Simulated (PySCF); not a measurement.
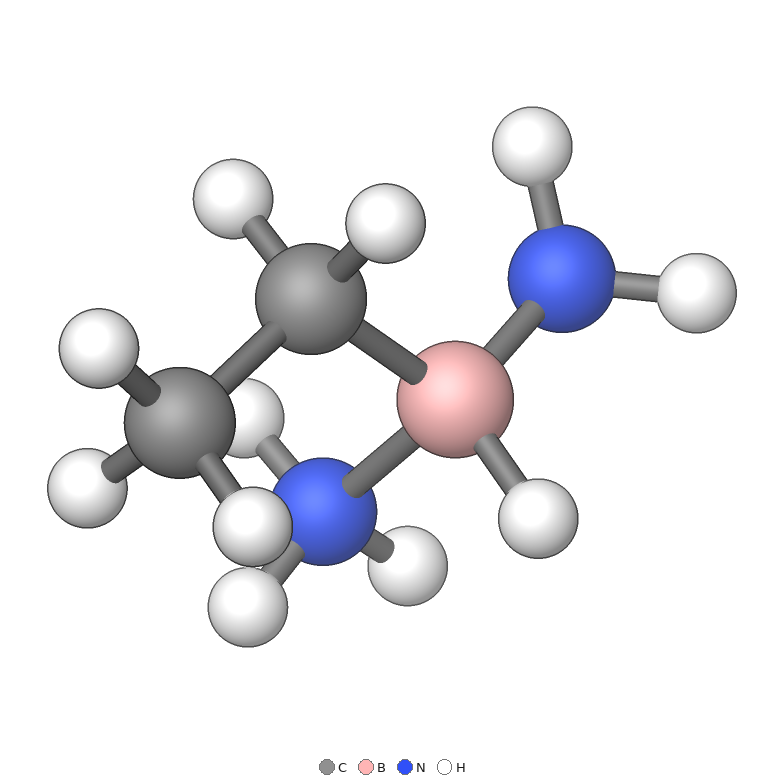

The computed structure is the end point of a GFN2-xTB optimisation. No frequency run is at hand to confirm it as a minimum. Properties computed with ωB97X-D/def2-SVPD, gas phase (PySCF 2.14.0). Excitations: vertical, linear response.

Question: What is the lowest vertical singlet excitation?

Answer: 5.83 eV.

Question: Give the dipole moment at this level.

Answer: 3.16 D.

Question: Give the HOMO–LUMO gap at this level.

Answer: 9.85 eV.

Question: Estimate the mean static polarisability.

Answer: 62.6 bohr³.

The geometry is semi-empirical. Around B such bond lengths and angles can be off by a tenth of an ångström or more and by several degrees, and values that hang on the shape move with them.

Time and hardware: the TDDFT wB97X-D/def2-SVPD run behind this (16 atoms in its input) took 73 s of wall time on one thread of Intel Xeon at 2.5 GHz, with a peak memory of 0.77 GiB. The host was shared with other jobs.
